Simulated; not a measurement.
## Geometry relaxation of Al31GeN32 (part 1 of 2)

System: Al31GeN32 (defect cell, 64 atoms in the cell).
Method: DFT, PBEsol, PAW, plane waves.

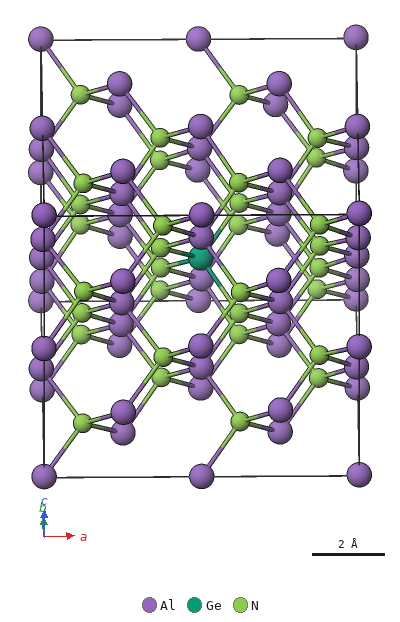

The structure as given in the input (ball-and-stick view of the cell of the calculation, seen at an oblique angle). Near neighbours in the crystal (not all of them lie inside the picture): Al has 4 N at 1.81 to 1.97 Å; Ge has 4 N at 1.87 to 1.93 Å; N has 4 Al at 1.81 to 1.97 Å; N has 3 Al at 1.86 to 1.95 Å and 1 Ge at 1.87 to 1.93 Å.

### Input
```yaml
crystal:
  lattice:
    - [8.755444, 0.000000, 0.000000]
    - [0.000000, 8.755444, 0.000000]
    - [0.000000, 0.000000, 8.755444]
  atoms:
    - { symbol: Al, position: [0.999630, 0.004999, 0.000819] }
    - { symbol: Al, position: [0.999103, 0.997515, 0.495704] }
    - { symbol: Al, position: [0.998716, 0.499056, 0.000477] }
    - { symbol: Al, position: [0.997120, 0.503350, 0.503264] }
    - { symbol: Al, position: [0.499641, 0.000810, 0.000889] }
    - { symbol: Al, position: [0.497083, 0.998541, 0.501179] }
    - { symbol: Al, position: [0.501787, 0.501319, 0.002072] }
    - { symbol: Al, position: [0.252327, 0.250029, 0.001393] }
    - { symbol: Al, position: [0.248543, 0.250659, 0.499075] }
    - { symbol: Al, position: [0.246798, 0.749103, 0.000312] }
    - { symbol: Al, position: [0.248423, 0.749918, 0.499903] }
    - { symbol: Al, position: [0.751133, 0.251108, 0.001203] }
    - { symbol: Al, position: [0.751804, 0.250303, 0.500066] }
    - { symbol: Al, position: [0.753265, 0.748137, 0.998232] }
    - { symbol: Al, position: [0.752443, 0.752309, 0.498326] }
    - { symbol: Al, position: [0.250794, 0.998641, 0.249411] }
    - { symbol: Al, position: [0.249525, 0.000692, 0.749552] }
    - { symbol: Al, position: [0.248886, 0.499189, 0.248320] }
    - { symbol: Al, position: [0.251741, 0.497569, 0.750236] }
    - { symbol: Al, position: [0.749680, 0.000691, 0.253021] }
    - { symbol: Al, position: [0.744213, 0.003141, 0.747036] }
    - { symbol: Al, position: [0.748026, 0.498989, 0.248406] }
    - { symbol: Al, position: [0.751809, 0.500088, 0.748151] }
    - { symbol: Al, position: [0.993396, 0.252511, 0.247496] }
    - { symbol: Al, position: [0.998489, 0.243828, 0.747152] }
    - { symbol: Al, position: [0.000527, 0.751978, 0.245374] }
    - { symbol: Al, position: [0.998667, 0.749691, 0.751389] }
    - { symbol: Al, position: [0.500572, 0.250621, 0.251009] }
    - { symbol: Al, position: [0.500824, 0.251280, 0.747806] }
    - { symbol: Al, position: [0.506784, 0.747120, 0.254874] }
    - { symbol: Al, position: [0.500511, 0.751772, 0.751172] }
    - { symbol: Ge, position: [0.501935, 0.501066, 0.499695], spin: 0.2 }
    - { symbol: N, position: [0.123267, 0.124489, 0.123186] }
    - { symbol: N, position: [0.127098, 0.126409, 0.626291] }
    - { symbol: N, position: [0.123856, 0.627276, 0.124309] }
    - { symbol: N, position: [0.121119, 0.628158, 0.621122] }
    - { symbol: N, position: [0.623080, 0.124477, 0.126565] }
    - { symbol: N, position: [0.624342, 0.121800, 0.622316] }
    - { symbol: N, position: [0.624480, 0.623115, 0.124211] }
    - { symbol: N, position: [0.624782, 0.622695, 0.626982], spin: 0.2 }
    - { symbol: N, position: [0.375353, 0.380686, 0.124636] }
    - { symbol: N, position: [0.373278, 0.373412, 0.624976], spin: 0.2 }
    - { symbol: N, position: [0.376735, 0.874558, 0.125635] }
    - { symbol: N, position: [0.375760, 0.876123, 0.621209] }
    - { symbol: N, position: [0.874359, 0.369580, 0.126490] }
    - { symbol: N, position: [0.878047, 0.376701, 0.626815] }
    - { symbol: N, position: [0.875217, 0.871969, 0.127703] }
    - { symbol: N, position: [0.871864, 0.877166, 0.626917] }
    - { symbol: N, position: [0.378787, 0.124310, 0.374703] }
    - { symbol: N, position: [0.377494, 0.126256, 0.876029] }
    - { symbol: N, position: [0.375942, 0.625228, 0.379092], spin: 0.2 }
    - { symbol: N, position: [0.374464, 0.623329, 0.877896] }
    - { symbol: N, position: [0.874382, 0.127881, 0.376740] }
    - { symbol: N, position: [0.875344, 0.127470, 0.875584] }
    - { symbol: N, position: [0.879124, 0.627898, 0.373634] }
    - { symbol: N, position: [0.873358, 0.622900, 0.873622] }
    - { symbol: N, position: [0.123791, 0.376015, 0.376187] }
    - { symbol: N, position: [0.127678, 0.374723, 0.872471] }
    - { symbol: N, position: [0.123626, 0.876161, 0.376932] }
    - { symbol: N, position: [0.123999, 0.871801, 0.876815] }
    - { symbol: N, position: [0.622315, 0.374873, 0.372025], spin: 0.2 }
    - { symbol: N, position: [0.621297, 0.374912, 0.871673] }
    - { symbol: N, position: [0.625014, 0.876196, 0.371881] }
    - { symbol: N, position: [0.627939, 0.874516, 0.870939] }
  symmetry: { detect: false }
kpoints:
  mp_grid: { grid: [1, 1, 1], shift: [0.25, 0.25, 0.25] }
hamiltonian:
  xc: pbesol
magnetization:
  spin_polarized: true
scf:
  occupations: { method: fermi_dirac, width: 0.01 }
relax:
  f_tol: 0.03
  max_steps: 80
  escape_saddle: false
  adjacent_minimum: "off"
output:
  forces: true
  eigenvalues: true
  populations: true
```

Run as:
```bash
dft run in.yaml --threads 8 --pin off --max-ram 17100MiB --runs-dir r --events-out ev --progress --plain
```

### Output
```
Pseudopotentials: kind: paw
Functional definition: PBEsol
  exchange = pbesol_x
  correlation = pbesol_c
Crystal: 64 atoms, lattice volume = 671.173 Å³
Basis set: ecut = 420 eV, 13205 PW (Γ), exchange–correlation on 120×120×120 points (8 copies of the dense FFT grid, shifted against one another)
Bands: 198, of which v1, the nominal top of the filled ones, is band 134 counted from 1 (133 counted from 0)
Symmetry: 1 space group operations
k-points: 1
Non-local potential: Al, projectors of the file, l = 0: 2, l = 1: 2, l = 2: 1
Non-local potential: Ge, projectors of the file, l = 0: 2, l = 1: 2, l = 2: 3, l = 3: 1
Non-local potential: N, projectors of the file, l = 0: 2, l = 1: 2, l = 2: 1
PAW form: soft (Blöchl's): semilocal exchange-correlation on the pseudo side does not see the compensation charge
PAW frozen core: Al, regenerated for the run's functional, and the local potential with it (the file was generated under x = pbe(κ = 0.804, μ = 0.2195149727645171), c = pbe(β = 0.06672455060314922))
PAW frozen core: Ge, regenerated for the run's functional, and the local potential with it (the file was generated under x = pbe(κ = 0.804, μ = 0.2195149727645171), c = pbe(β = 0.06672455060314922))
PAW frozen core: N, regenerated for the run's functional, and the local potential with it (the file was generated under x = pbe(κ = 0.804, μ = 0.2195149727645171), c = pbe(β = 0.06672455060314922))
PAW one-centre angular grid: Al, 110 points (default); XC on 64 Gauss nodes
PAW one-centre angular grid: Ge, 590 points (default); XC on 64 Gauss nodes
PAW one-centre angular grid: N, 110 points (default); XC on 64 Gauss nodes
Initial density: superposition of atomic densities (chi_scale 0.1, normalization cell, long waves kept (reshape's long-wave potential 0.03 eV rms))
Starting moments: Σ|m| = 1 μB on 5 of 64 sites
Initial wavefunctions: pseudopotential atomic-orbital guess
Functional: x = pbesol(κ = 0.804, μ = 0.12345679012345678), c = pbesol(β = 0.046)
SCF iter   1: F=—  HF=-32755.343554 eV  |F-HF|=—  |Δ(HF+E_count)|=         —  Δρ=6.59e-2 (↑6.47e-2 ↓6.59e-2)  dr2=1.41e2  dr2_m=1.35e-1  M=0.683 μB ∫|m|=0.715 μB  β_m=0.30  ethr=3.10e-3  ⟨swp⟩=6.0  Hψ=1795  notcnv=0  defer=56
preconditioner: auto → Resta (q_TF=auto, 2.340 Å⁻¹)  ε∞=3.6  [insulator: Δε(μ)=0.033 eV  Ē_g=14.178 eV  σ=0.010 eV  W_gap=0.68  n_scr=146 (ndim 8)  ℏωp=23.0 eV  f_vac=0.000  D(μ)=28.62/eV (n_scr^D=250)  ε∞_Penn≈3.6]
spin=Collinear: Resta preconditioning applied to the charge; magnetization (m = ρ↑ − ρ↓) channel mixes plain (no charge-response kernel on spin).
SCF iter   2: F=—  HF=-32722.860273 eV  |F-HF|=—  |Δ(HF+E_count)|=    3.25e1  Δρ=3.21e-2 (↑3.05e-2 ↓3.21e-2)  dr2=3.22e1  dr2_m=7.80e-2  M=0.463 μB ∫|m|=0.502 μB  β_m=0.30  ethr=3.10e-3  ⟨swp⟩=3.0  Hψ=763  notcnv=0  defer=100
preconditioner: auto → Kerker (q_TF=auto, 2.340 Å⁻¹)  [metal: Δε(μ)=0.018 eV  Ē_g=13.543 eV  σ=0.010 eV  W_gap=0.42  n_scr=146 (ndim 8)  ℏωp=23.0 eV  f_vac=0.000  D(μ)=46.45/eV (n_scr^D=484)]
spin=Collinear: Kerker preconditioning applied to the charge; magnetization (m = ρ↑ − ρ↓) channel mixes plain (no charge-response kernel on spin).
SCF iter   3: F=—  HF=-32714.101666 eV  |F-HF|=—  |Δ(HF+E_count)|=    8.76e0  Δρ=1.71e-2 (↑1.68e-2 ↓1.71e-2)  dr2=3.94e0  dr2_m=4.06e-2  M=0.802 μB ∫|m|=0.811 μB  β_m=0.30  ethr=3.10e-3  ⟨swp⟩=2.0  Hψ=711  notcnv=0  defer=114
SCF iter   4: F=—  HF=-32713.110998 eV  |F-HF|=—  |Δ(HF+E_count)|=   9.91e-1  Δρ=4.14e-3 (↑4.14e-3 ↓3.73e-3)  dr2=2.00e-1  dr2_m=2.14e-2  M=0.933 μB ∫|m|=0.937 μB  β_m=0.30  ethr=1.47e-3  ⟨swp⟩=2.0  Hψ=466  notcnv=0  defer=114
SCF iter   5: F=—  HF=-32713.120337 eV  |F-HF|=—  |Δ(HF+E_count)|=   9.34e-3  Δρ=2.21e-3 (↑2.21e-3 ↓1.90e-3)  dr2=4.18e-2  dr2_m=1.20e-2  M=0.984 μB ∫|m|=0.990 μB  β_m=0.30  ethr=7.50e-5  ⟨swp⟩=3.5  Hψ=538  notcnv=0  defer=114
SCF iter   6: F=—  HF=-32713.124631 eV  |F-HF|=—  |Δ(HF+E_count)|=   4.29e-3  Δρ=1.28e-3 (↑1.01e-3 ↓1.28e-3)  dr2=8.75e-3  dr2_m=6.87e-3  M=0.995 μB ∫|m|=1.006 μB  β_m=0.30  ethr=1.57e-5  ⟨swp⟩=3.0  Hψ=571  notcnv=0  defer=114
SCF iter   7: F=—  HF=-32713.127958 eV  |F-HF|=—  |Δ(HF+E_count)|=   3.33e-3  Δρ=9.06e-4 (↑7.91e-4 ↓9.06e-4)  dr2=4.95e-3  dr2_m=4.05e-3  M=0.998 μB ∫|m|=1.018 μB  β_m=0.30  ethr=3.28e-6  ⟨swp⟩=2.0  Hψ=678  notcnv=0  defer=114
Mixer restart at iter 7: flushing history
spin-set hold released at iteration 7 (site moments contracting): the magnetisation degrees of freedom join the quasi-Newton model from the next iteration; the mixer history was flushed
SCF iter   8: F=—  HF=-32713.130114 eV  |F-HF|=—  |Δ(HF+E_count)|=   2.16e-3  Δρ=6.74e-4 (↑6.74e-4 ↓6.68e-4)  dr2=4.89e-3  dr2_m=2.46e-3  M=0.999 μB ∫|m|=1.030 μB  β_m=0.65  ethr=1.85e-6  ⟨swp⟩=2.0  Hψ=479  notcnv=0  defer=114
preconditioner: auto → Resta (q_TF=auto, 2.340 Å⁻¹)  ε∞=4.1  [insulator: Δε(μ)=0.024 eV  Ē_g=13.083 eV  σ=0.010 eV  W_gap=0.54  n_scr=146 (ndim 8)  ℏωp=23.0 eV  f_vac=0.000  D(μ)=38.59/eV (n_scr^D=388)  ε∞_Penn≈4.1]
spin=Collinear: Resta preconditioning applied to the charge; magnetization (m = ρ↑ − ρ↓) channel mixes plain (no charge-response kernel on spin).
SCF iter   9: F=—  HF=-32713.133095 eV  |F-HF|=—  |Δ(HF+E_count)|=   2.98e-3  Δρ=1.71e-4 (↑1.71e-4 ↓1.59e-4)  dr2=7.98e-4  dr2_m=7.66e-5  M=0.999 μB ∫|m|=1.085 μB  β_m=0.78  ethr=1.83e-6  ⟨swp⟩=3.5  Hψ=565  notcnv=0  defer=114
SCF iter  10: F=—  HF=-32713.133013 eV  |F-HF|=—  |Δ(HF+E_count)|=   8.22e-5  Δρ=6.92e-5 (↑6.92e-5 ↓6.63e-5)  dr2=1.15e-4  dr2_m=4.91e-6  M=0.999 μB ∫|m|=1.098 μB  β_m=0.71  ethr=2.99e-7  ⟨swp⟩=2.0  Hψ=614  notcnv=0  defer=114
SCF iter  11: F=—  HF=-32713.132991 eV  |F-HF|=—  |Δ(HF+E_count)|=   2.17e-5  Δρ=4.12e-5 (↑4.12e-5 ↓2.18e-5)  dr2=2.69e-5  dr2_m=3.67e-6  M=0.999 μB ∫|m|=1.098 μB  β_m=0.86  ethr=4.32e-8  ⟨swp⟩=2.0  Hψ=606  notcnv=0  defer=114
SCF iter  12: F=—  HF=-32713.133001 eV  |F-HF|=—  |Δ(HF+E_count)|=   9.47e-6  Δρ=2.82e-5 (↑2.82e-5 ↓1.03e-5)  dr2=1.60e-5  dr2_m=1.30e-6  M=0.999 μB ∫|m|=1.099 μB  β_m=0.93  ethr=8.43e-9  ⟨swp⟩=19.0  Hψ=2838  notcnv=0
SCF iter  13: F=-32713.132998 eV  HF=-32713.133002 eV  |F-HF|=3.80e-6  |Δ(HF+E_count)|=   1.62e-6  Δρ=1.26e-5 (↑1.26e-5 ↓1.14e-5)  dr2=3.70e-6  dr2_m=2.18e-8  M=0.999 μB ∫|m|=1.098 μB  ethr=5.98e-9  ⟨swp⟩=6.0  Hψ=1374  notcnv=0
SCF 1 converged in 13 iterations: F = -32713.132998 eV  dr2 = 3.70e-6
  greatest PAW one-centre occupation: 0.999 electrons in one spin orbital (limit 2), on the Ge atom at site 31 (counted from 0), in its partial waves of l = 2
relax step   1: F+E_penalty+E_count = -32713.13299834 eV  Δ(F+E_penalty+E_count) = +0.000e0 eV  max|allowed force component| = 1.485e0 eV/Å  Δτ_max = 0.0000 Å  (13 SCF iters, dr2 threshold 2.25e-5 eV, accepted)
Initial density: handed on by an earlier stage of this run
Starting moments: Σ|m| = 1 μB on 5 of 64 sites; this step starts from the density that it was given
Initial wavefunctions: those handed on with the density
iter 1 solved again at ethr=4.14e-5 eV; its pass at ethr=3.10e-3 eV (dr2=1.10e-1 eV) is discarded
SCF iter   1: F=—  HF=-32713.775449 eV  |F-HF|=—  |Δ(HF+E_count)|=         —  Δρ=1.90e-3 (↑1.90e-3 ↓1.89e-3)  dr2=1.11e-1  dr2_m=1.35e-3  M=1.000 μB ∫|m|=1.105 μB  β_m=0.30  ethr=4.14e-5  ⟨swp⟩=2.0  Hψ=1184  notcnv=0  defer=114
preconditioner: auto → Resta (q_TF=auto, 2.340 Å⁻¹)  ε∞=4.1  [insulator: Δε(μ)=0.071 eV  Ē_g=13.062 eV  σ=0.010 eV  W_gap=0.95  n_scr=146 (ndim 8)  ℏωp=23.0 eV  f_vac=0.000  D(μ)=5.64/eV (n_scr^D=18)  ε∞_Penn≈4.1]
spin=Collinear: Resta preconditioning applied to the charge; magnetization (m = ρ↑ − ρ↓) channel mixes plain (no charge-response kernel on spin).
SCF iter   2: F=—  HF=-32713.756624 eV  |F-HF|=—  |Δ(HF+E_count)|=   1.88e-2  Δρ=1.25e-3 (↑1.25e-3 ↓1.22e-3)  dr2=4.91e-2  dr2_m=7.62e-4  M=1.000 μB ∫|m|=1.109 μB  β_m=0.56  ethr=4.14e-5  ⟨swp⟩=2.5  Hψ=293  notcnv=0  defer=114
SCF iter   3: F=—  HF=-32713.743301 eV  |F-HF|=—  |Δ(HF+E_count)|=   1.33e-2  Δρ=3.28e-4 (↑3.28e-4 ↓2.81e-4)  dr2=2.70e-3  dr2_m=6.05e-5  M=1.000 μB ∫|m|=1.117 μB  β_m=0.58  ethr=1.84e-5  ⟨swp⟩=3.0  Hψ=549  notcnv=0  defer=114
SCF iter   4: F=—  HF=-32713.742841 eV  |F-HF|=—  |Δ(HF+E_count)|=   4.60e-4  Δρ=1.01e-4 (↑1.01e-4 ↓8.77e-5)  dr2=2.96e-4  dr2_m=7.74e-6  M=0.999 μB ∫|m|=1.120 μB  β_m=0.78  ethr=1.01e-6  ⟨swp⟩=3.0  Hψ=580  notcnv=0  defer=114
the starting moments were not kept: 2 of 5 ended reversed and 2 kept their direction, counting a site from 0.1 of the cell's largest site moment. The largest reversed, site 39 (counted from 0, in the order of the report's site_moments_mub), started with +0.2 μB and closes at -1.7e-3 μB in its sphere.
relax step   2: F+E_penalty+E_count = -32713.74279109 eV  Δ(F+E_penalty+E_count) = -6.098e-1 eV  max|allowed force component| = 8.747e-1 eV/Å  Δτ_max = 0.0537 Å  (6 SCF iters, dr2 threshold 1.00e-4 eV, accepted)
preconditioner: auto → Resta (q_TF=auto, 2.340 Å⁻¹)  ε∞=4.1  [insulator: Δε(μ)=0.261 eV  Ē_g=13.066 eV  σ=0.010 eV  W_gap=1.00  n_scr=146 (ndim 8)  ℏωp=23.0 eV  f_vac=0.000  D(μ)=0.00/eV (n_scr^D=0)  ε∞_Penn≈4.1]
spin=Collinear: Resta preconditioning applied to the charge; magnetization (m = ρ↑ − ρ↓) channel mixes plain (no charge-response kernel on spin).
relax step   3: F+E_penalty+E_count = -32713.75840489 eV  Δ(F+E_penalty+E_count) = -1.561e-2 eV  max|allowed force component| = 8.845e-1 eV/Å  Δτ_max = 0.0963 Å  (7 SCF iters, dr2 threshold 4.78e-5 eV, accepted)
preconditioner: auto → Resta (q_TF=auto, 2.340 Å⁻¹)  ε∞=4.1  [insulator: Δε(μ)=0.218 eV  Ē_g=13.074 eV  σ=0.010 eV  W_gap=1.00  n_scr=146 (ndim 8)  ℏωp=23.0 eV  f_vac=0.000  D(μ)=0.00/eV (n_scr^D=0)  ε∞_Penn≈4.1]
spin=Collinear: Resta preconditioning applied to the charge; magnetization (m = ρ↑ − ρ↓) channel mixes plain (no charge-response kernel on spin).
relax step   4: F+E_penalty+E_count = -32714.05716260 eV  Δ(F+E_penalty+E_count) = -2.988e-1 eV  max|allowed force component| = 1.148e-1 eV/Å  Δτ_max = 0.0708 Å  (6 SCF iters, dr2 threshold 1.00e-4 eV, accepted)
SCF iter   1: F=—  HF=-32714.061534 eV  |F-HF|=—  |Δ(HF+E_count)|=         —  Δρ=2.14e-4 (↑1.79e-4 ↓2.14e-4)  dr2=8.85e-4  dr2_m=1.82e-5  M=1.000 μB ∫|m|=1.106 μB  β_m=0.30  ethr=5.90e-6  ⟨swp⟩=3.0  Hψ=755  notcnv=0  defer=115
preconditioner: auto → Resta (q_TF=auto, 2.340 Å⁻¹)  ε∞=4.1  [insulator: Δε(μ)=0.176 eV  Ē_g=13.065 eV  σ=0.010 eV  W_gap=1.00  n_scr=146 (ndim 8)  ℏωp=23.0 eV  f_vac=0.000  D(μ)=0.04/eV (n_scr^D=0)  ε∞_Penn≈4.1]
spin=Collinear: Resta preconditioning applied to the charge; magnetization (m = ρ↑ − ρ↓) channel mixes plain (no charge-response kernel on spin).
SCF iter   2: F=—  HF=-32714.061376 eV  |F-HF|=—  |Δ(HF+E_count)|=   1.58e-4  Δρ=1.46e-4 (↑1.23e-4 ↓1.46e-4)  dr2=4.07e-4  dr2_m=9.83e-6  M=1.000 μB ∫|m|=1.106 μB  β_m=0.60  ethr=3.31e-7  ⟨swp⟩=1.0  Hψ=456  notcnv=0  defer=115
SCF iter   3: F=—  HF=-32714.061253 eV  |F-HF|=—  |Δ(HF+E_count)|=   1.23e-4  Δρ=2.71e-5 (↑2.71e-5 ↓2.57e-5)  dr2=1.62e-5  dr2_m=3.13e-7  M=1.000 μB ∫|m|=1.107 μB  β_m=0.59  ethr=1.52e-7  ⟨swp⟩=2.0  Hψ=548  notcnv=0  defer=115
SCF iter   4: F=—  HF=-32714.060993 eV  |F-HF|=—  |Δ(HF+E_count)|=   2.60e-4  Δρ=1.02e-5 (↑1.02e-5 ↓8.57e-6)  dr2=1.94e-6  dr2_m=5.05e-8  M=1.000 μB ∫|m|=1.107 μB  β_m=0.78  ethr=6.05e-9  ⟨swp⟩=2.0  Hψ=518  notcnv=0  defer=115
SCF iter   5: F=—  HF=-32714.060993 eV  |F-HF|=—  |Δ(HF+E_count)|=   1.14e-7  Δρ=2.76e-6 (↑2.76e-6 ↓2.71e-6)  dr2=2.14e-7  dr2_m=1.41e-9  M=1.000 μB ∫|m|=1.107 μB  β_m=0.70  ethr=7.27e-10  ⟨swp⟩=2.0  Hψ=538  notcnv=0  defer=115
iter 6 did not close the SCF: its close was put off for a magnetic moment that had not settled (scf_convergence_deferred on its scf_iter line)
SCF iter   6: F=-32714.060993 eV  HF=-32714.060993 eV  |F-HF|=5.88e-9  |Δ(HF+E_count)|=   4.09e-8  Δρ=9.25e-7 (↑8.47e-7 ↓9.25e-7)  dr2=1.68e-8  dr2_m=4.37e-10  M=1.000 μB ∫|m|=1.107 μB  β_m=0.76  ethr=3.75e-11  ⟨swp⟩=13.5  Hψ=1789  notcnv=0
SCF iter   7: F=-32714.060993 eV  HF=-32714.060993 eV  |F-HF|=1.53e-10  |Δ(HF+E_count)|=  2.84e-10  Δρ=2.33e-7 (↑2.07e-7 ↓2.33e-7)  dr2=1.15e-9  dr2_m=5.90e-11  M=1.000 μB ∫|m|=1.107 μB  ethr=6.31e-12  ⟨swp⟩=1.0  Hψ=933  notcnv=0
SCF 5 converged in 7 iterations: F = -32714.060993 eV  dr2 = 1.15e-9
relax step   5: F+E_penalty+E_count = -32714.06099285 eV  Δ(F+E_penalty+E_count) = -3.830e-3 eV  max|allowed force component| = 5.995e-2 eV/Å  Δτ_max = 0.0048 Å  (7 SCF iters, accepted)
SCF iter   1: F=—  HF=-32714.061942 eV  |F-HF|=—  |Δ(HF+E_count)|=         —  Δρ=1.81e-4 (↑1.07e-4 ↓1.81e-4)  dr2=2.45e-4  dr2_m=2.26e-5  M=1.000 μB ∫|m|=1.107 μB  β_m=0.30  ethr=9.59e-7  ⟨swp⟩=2.5  Hψ=750  notcnv=0  defer=115
preconditioner: auto → Resta (q_TF=auto, 2.340 Å⁻¹)  ε∞=4.1  [insulator: Δε(μ)=0.174 eV  Ē_g=13.065 eV  σ=0.010 eV  W_gap=1.00  n_scr=146 (ndim 8)  ℏωp=23.0 eV  f_vac=0.000  D(μ)=0.04/eV (n_scr^D=0)  ε∞_Penn≈4.1]
spin=Collinear: Resta preconditioning applied to the charge; magnetization (m = ρ↑ − ρ↓) channel mixes plain (no charge-response kernel on spin).
SCF iter   2: F=—  HF=-32714.061901 eV  |F-HF|=—  |Δ(HF+E_count)|=   4.07e-5  Δρ=1.25e-4 (↑7.57e-5 ↓1.25e-4)  dr2=1.14e-4  dr2_m=1.17e-5  M=1.000 μB ∫|m|=1.108 μB  β_m=0.61  ethr=9.16e-8  ⟨swp⟩=2.0  Hψ=459  notcnv=0  defer=115
SCF iter   3: F=—  HF=-32714.061874 eV  |F-HF|=—  |Δ(HF+E_count)|=   2.75e-5  Δρ=1.65e-5 (↑1.65e-5 ↓1.43e-5)  dr2=5.85e-6  dr2_m=2.16e-7  M=1.000 μB ∫|m|=1.108 μB  β_m=0.61  ethr=4.27e-8  ⟨swp⟩=2.0  Hψ=542  notcnv=0  defer=115
SCF iter   4: F=—  HF=-32714.061629 eV  |F-HF|=—  |Δ(HF+E_count)|=   2.45e-4  Δρ=7.09e-6 (↑7.09e-6 ↓5.23e-6)  dr2=8.67e-7  dr2_m=3.59e-8  M=1.000 μB ∫|m|=1.108 μB  β_m=0.78  ethr=2.19e-9  ⟨swp⟩=2.0  Hψ=544  notcnv=0  defer=115
iter 5 did not close the SCF: its close was put off for a magnetic moment that had not settled (scf_convergence_deferred on its scf_iter line)
SCF iter   5: F=-32714.061629 eV  HF=-32714.061629 eV  |F-HF|=4.39e-8  |Δ(HF+E_count)|=   2.05e-8  Δρ=1.66e-6 (↑1.66e-6 ↓1.54e-6)  dr2=6.92e-8  dr2_m=1.22e-9  M=1.000 μB ∫|m|=1.108 μB  β_m=0.75  ethr=3.75e-11  ⟨swp⟩=11.0  Hψ=2028  notcnv=0
SCF iter   6: F=-32714.061629 eV  HF=-32714.061629 eV  |F-HF|=3.86e-9  |Δ(HF+E_count)|=   1.22e-8  Δρ=5.77e-7 (↑5.35e-7 ↓5.77e-7)  dr2=7.48e-9  dr2_m=1.91e-10  M=1.000 μB ∫|m|=1.108 μB  ethr=2.59e-11  ⟨swp⟩=1.0  Hψ=952  notcnv=0
SCF 6 converged in 6 iterations: F = -32714.061629 eV  dr2 = 7.48e-9
relax step   6: F+E_penalty+E_count = -32714.06162894 eV  Δ(F+E_penalty+E_count) = -6.361e-4 eV  max|allowed force component| = 1.636e-2 eV/Å  Δτ_max = 0.0046 Å  (6 SCF iters, accepted)
```

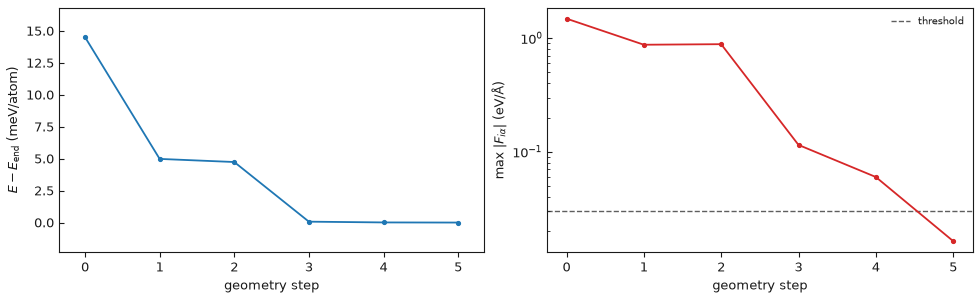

Progress of the relaxation, step by step (the first geometry is step 0 here and step 1 in the log).

A run of the PBEsol relaxation behind this (64 atoms in its input) took 4.1 s (wall time) on one NVIDIA GB200 GPU, with 8 threads of Arm Neoverse V2. The host was shared, so the time is rough. The program was a development build.
